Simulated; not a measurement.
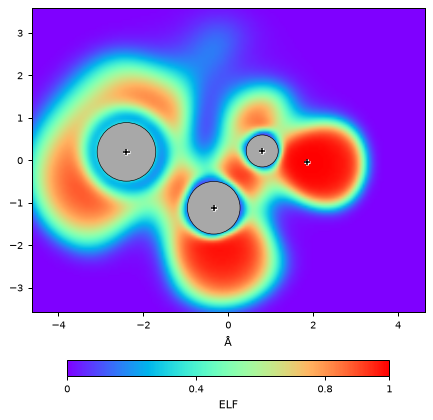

The ELF on a plane through atoms (crosses mark nuclei in the plane; grey discs cover the cores).

These are results of isolated molecule in a Gaussian basis; Kohn-Sham density functional theory, functional PBE0, not measurements.

Candidates:
A. CH$_{3}$BFS (SMILES [CH2]B(F)S) (doublet)
B. CH$_{2}$AlPTe (SMILES [CH2]1[Al-2]=[Te+2]=P1)
C. C$_{2}$H$_{3}$S (SMILES C=C=[SH+]) (charge +1)

Which candidate gave the map?

Candidate B: CH$_{2}$AlPTe on the plane of atoms C1, P3 and Te4, which holds C, P, Te and H. C–P (1.76 Å): the ELF peaks at about 0.90 between the atoms; a shared electron pair. Te–P (2.44 Å): the ELF peaks at about 0.80 between the atoms: a covalent bond.

Run times: 3 timed runs behind this (inputs of 6 to 7 atoms) took 9 to 29 s of wall time each, on one thread of Intel Xeon at 2.5 GHz (Skylake/Cascade Lake). The hosts were shared with other jobs. The program was a development build.
